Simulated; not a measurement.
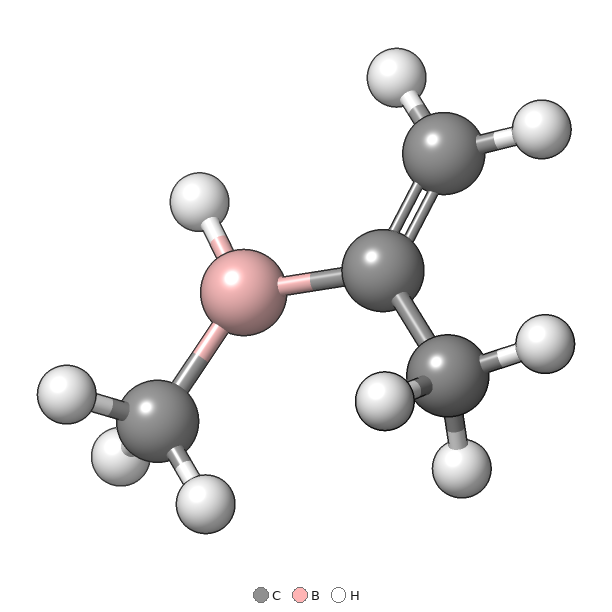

The computed structure is the end point of a PBE0-D4/def2-TZVP optimisation. No frequency run is at hand to confirm it as a minimum.

Give the structural formula.

SMILES: C=C(C)BC

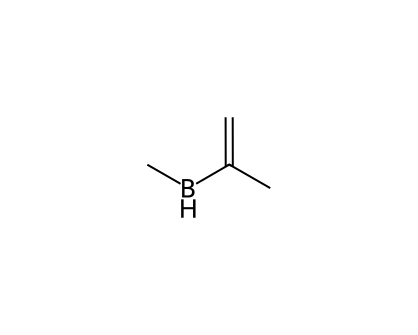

Time and hardware: the PBE0-D4/def2-TZVP relaxation behind this (14 atoms in its input) needed 55 s of wall time on 4 threads of Arm Neoverse V2. The host was shared with other jobs. The program was a development build.
